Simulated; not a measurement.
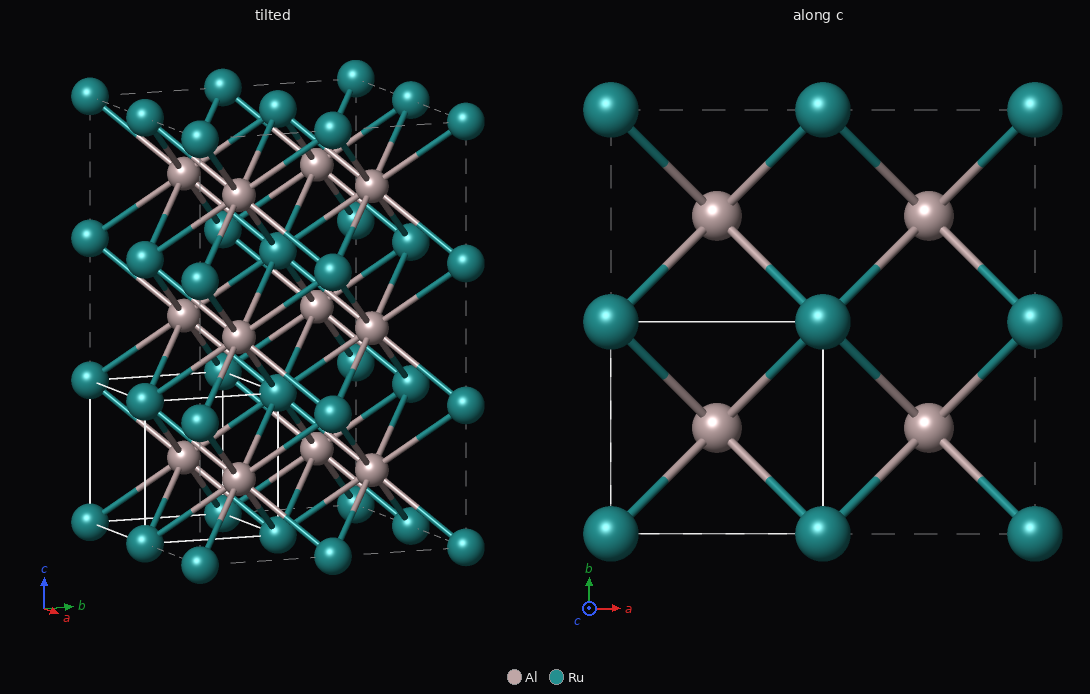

The crystal in a ball-and-stick representation, seen slightly off an axis and along the c axis. One conventional unit cell is drawn solid; the view covers 2×2×3 cells.

AlRu, space group Pm-3m (No. 221), a = 3.00 Å, b = 3.00 Å, c = 3.00 Å, α = 90.00°, β = 90.00°, γ = 90.00°.

Run with DFT PBE, scalar-relativistic, plane waves, PAW and these settings: an energy cutoff of 420 eV, an 18×18×18 k-point grid, Gaussian smearing of 0.1 eV, no spin polarisation.

### What is the band gap, if any?

A metal: bands cross the Fermi level.

### Which way would the volume go on relaxing?

The computed pressure is 0.0 GPa, close to zero.

The initial geometry was a structure type filled with these elements by a generator (whether the compound takes this form wasn't checked). Earlier steps of the study may have refined or changed the cell and positions. It was run through an electronic-structure code as a DFT input.

Run time: the PBE single point behind this (2 atoms in its input) took 26 s on one thread of Arm Neoverse V1, with a peak memory of 0.36 GiB. The host was shared, so the time is rough. The program was a development build.
